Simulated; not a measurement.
# A look at 63SiO₂–14B₂O₃–11Na₂O–11CaO (mol %) glass

A 63SiO₂–14B₂O₃–11Na₂O–11CaO (mol %) glass at 2.52 g/cm³. 111 atoms were melted at 3000 K with Guillot and Sator's pair potential (2007) with the boron terms of Wang and co-workers (2018) and cooled to 300 K at 30 K/ps. After that the atoms were relaxed with PBE in the fixed cell. The frame is the periodic cell; solids at its faces reach over the edge.

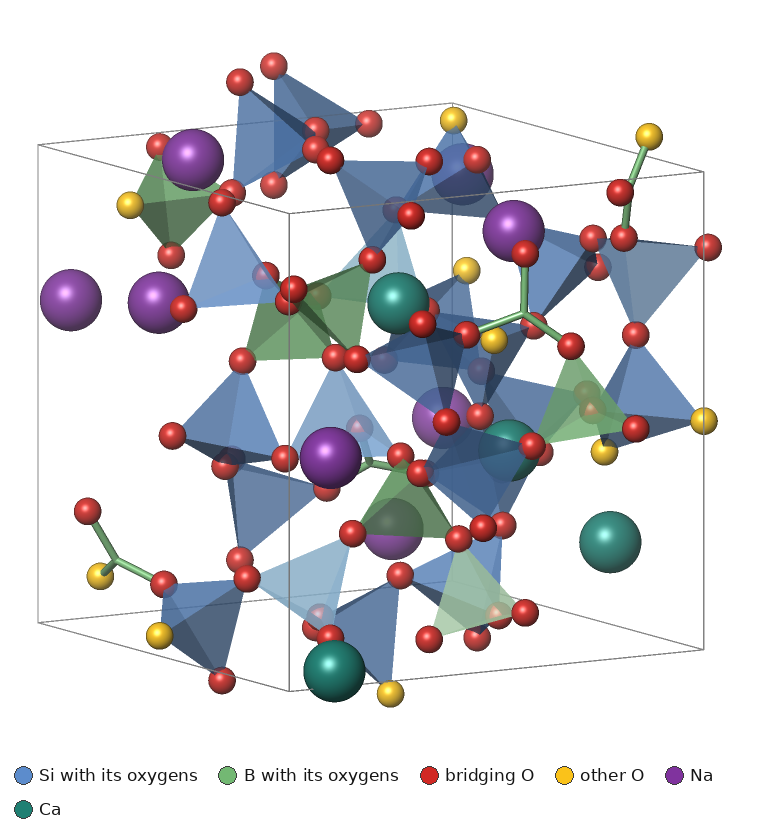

Each solid has a Si or B atom inside and that atom's oxygens at its corners; atoms with fewer than four oxygens are drawn with sticks. 57 of the 67 oxygens (red) bridge: they belong to two or more such atoms. The other 10 (yellow) don't. Neighbouring groups share one corner each, never an edge.

Unless a measurement is named, the values are calculated.

The run (relaxation of atoms, PBE, Na8Ca4Si22B10O67, 111 atoms, k-mesh 1×1×1, cutoff 420 eV) took 4.8 min on 4 threads of Arm Neoverse V1, shared host.
